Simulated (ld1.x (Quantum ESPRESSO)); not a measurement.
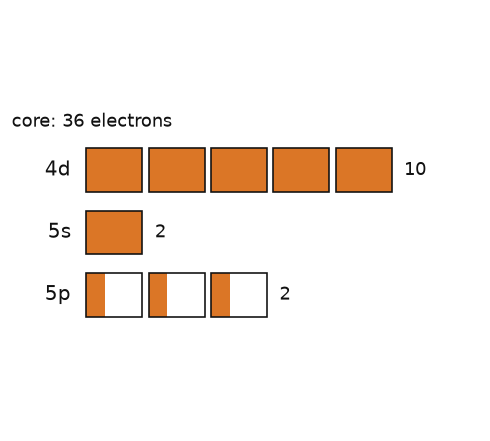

Fig. 1: The valence shells of the reference configuration: a box for each of the 2l + 1 orbitals, shaded by the share of the shell that is filled, with the electron count at the right. The shells are those of the unaltered input.

## Run report: Sn, pseudopotential generation

Tin (Sn, Z = 50), core [Kr], reference valence 4d10 5s2 5p2, valence charge 14. (This line and the method describe the unaltered input from which the odd one was made.) Level asked for: TM semilocal potential, PBE, scalar-relativistic, made with ld1.x (Quantum ESPRESSO) 7.5.

## What the run reported

- outcome: refused by the program
- hardware: 1 CPU thread, shared host

## What went wrong

The input is odd on purpose: valence charge typed as zval=1.0. The generator stopped with the message “ld1_readin: supplied (  1.00) and calculated ( 14.00) valence charge do not match”.

## Input file
```
 &input
   title='Sn', zed=50., rel=1, dft='PBE', iswitch=3,
   config='[Kr] 4d10 5s2 5p2',
   nld=3, rlderiv=2.70, eminld=-4.0, emaxld=5.0, deld=0.02
 /
 &inputp
   pseudotype=1, zval=1.0, tm=.true., lloc=2,
   nlcc=.false.,
   file_pseudopw='Sn.pp', file_wfcaegen='ae.wfc', file_wfcncgen='nc.wfc'
 /
3
5S  1  0   2.00   0.00  1.55  1.55  0.0
5P  2  1   2.00   0.00  2.50  2.50  0.0
4D  3  2  10.00   0.00  1.55  1.55  0.0
 &test
   configts(1)='4d10 5s2 5p2'
 /
```

Command:
```bash
ld1.x < Sn.in > Sn.out
```

## The program's output
```
     Program LD1 v.7.5

 %%%%%%%%%%%%%%%%%%%%%%%%%%%%%%%%%%%%%%%%%%%%%%%%%%%%%%%%%%%%%%%%%%%%%%%%%%%%%%
     Error in routine ld1_readin (1):
     supplied (  1.00) and calculated ( 14.00) valence charge do not match
 %%%%%%%%%%%%%%%%%%%%%%%%%%%%%%%%%%%%%%%%%%%%%%%%%%%%%%%%%%%%%%%%%%%%%%%%%%%%%%

     stopping ...
```

Timing: the calculation behind this lasted 0.59 s of wall time on one thread (processor not recorded).
